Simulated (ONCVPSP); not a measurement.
**Run report: Pb, pseudopotential generation**

Lead (Pb, Z = 82), core [Xe] 4f14, reference valence 5d10 6s2 (an ion of charge +2), valence charge 14. Level asked for: ONCV potential, LDA (Perdew-Zunger), fully relativistic, made with ONCVPSP 4.0.1.

### Input file
```
# ATOM AND REFERENCE CONFIGURATION
# atsym  z   nc   nv     iexc    psfile
  Pb 82.00   12    2        3      upf
#
#   n    l    f
    1    0    2.00
    2    0    2.00
    2    1    6.00
    3    0    2.00
    3    1    6.00
    3    2   10.00
    4    0    2.00
    4    1    6.00
    4    2   10.00
    4    3   14.00
    5    0    2.00
    5    1    6.00
    5    2   10.00
    6    0    2.00
#
# PSEUDOPOTENTIAL AND OPTIMIZATION
# lmax
    2
#
#   l,   rc,      ep,       ncon, nbas, qcut
    0    1.95    0.00    5    8    3.80
    1    1.90    0.21    4    9    3.60
    2    1.50    0.00    4    9   10.70
#
# LOCAL POTENTIAL
# lloc, lpopt,  rc(5),   dvloc0
    4    5    1.15    1.00
#
# VANDERBILT-KLEINMAN-BYLANDER PROJECTORs
# l, nproj, debl
    0    1    3.20
    1    2    3.30
    2    2    1.90
#
# MODEL CORE CHARGE
# icmod, fcfact, rcfact
    0    0.00    0.00
#
# LOG DERIVATIVE ANALYSIS
# epsh1, epsh2, depsh
   -3.00    5.00    0.02
#
# OUTPUT GRID
# rlmax, drl
    6.00    0.01
#
# TEST CONFIGURATIONS
# ncnf
    4
# nvcnf
#   n    l    f
    3
    5    2   10.00
    6    0    2.00
    6    1    2.00
#
    3
    5    2   10.00
    6    0    2.00
    6    1    1.00
#
    2
    5    2   10.00
    6    0    1.00
#
    3
    5    2   10.00
    6    0    2.00
    6    1    1.50
#
```

Hardware: 1 CPU thread, shared host.

Command:
```bash
oncvpspr.x < Pb.dat > Pb.out
```

### The program's output (extracts)
```
ONCVPSP  (Optimized Norm-Conservinng Vanderbilt PSeudopotential)
relativistic version 4.0.1

#   n    l    f        energy (Ha)
    1    0    2.00    -3.2313544D+03
    2    0    2.00    -5.7802021D+02
    2    1    6.00    -4.7482485D+02    -5.5521952D+02
    3    0    2.00    -1.3919610D+02
    3    1    6.00    -1.1096127D+02    -1.2889529D+02
    3    2   10.00    -9.0172995D+01    -9.3991580D+01
    4    0    2.00    -3.1965529D+01
    4    1    6.00    -2.3110945D+01    -2.7510450D+01
    4    2   10.00    -1.5024142D+01    -1.5845156D+01
    4    3   14.00    -5.4219847D+00    -5.6070472D+00
    5    0    2.00    -5.9137922D+00
    5    1    6.00    -3.5576835D+00    -4.3879584D+00
    5    2   10.00    -1.3600049D+00    -1.4567657D+00
    6    0    2.00    -1.0239469D+00

Reference configufation results
  iterations    21
  all-electron total energy (Ha)   -2.09165241D+04

Begin loop to  construct optimized pseudo wave functions
and semi-local pseudopoentials for all angular momenta

Calculating optimized projector #   1

 for l=   0

    Fraction of norm inside rc  0.403998
    Optimizing pswf for qcut=   3.80 a_B^-1,  ecut=   7.22 Ha
    Residual kinetic energy error=  1.56D-03 Ha
 ERROR pspot:  first pseudo wave function has node,          program will stop
 ERROR pspot: try changing psp parameters for this l
```

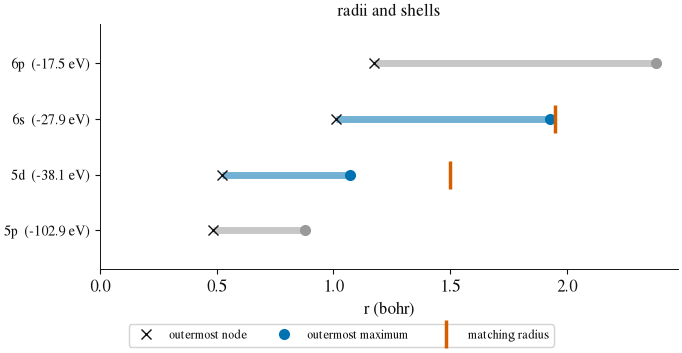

Outer shells of the all-electron reference atom: each bar runs from the outermost node (or the nucleus) to the outermost maximum of u(r); the tick is the radius chosen for the pseudo-wave. Shells without a tick have no pseudo-wave of their own. Levels, nodes and maxima are from ld1.x, scalar-relativistic.

- Radii against the shells: 5d: 1.50 bohr, outside the maximum; 6s: 1.95 bohr, outside the maximum.

### Outcome

```
quantity                value
 outcome  ended with an error
```

### Diagnosis

The generator stopped with the message “ERROR pspot: first pseudo wave function has node, program will stop”. In words: the optimised pseudo-wave of the first projector has a node, so the radial equation cannot be inverted for a potential. It was at work on the s channel when it stopped.

The ONCVPSP run behind this lasted 0.32 s of wall time on one thread (processor not recorded).
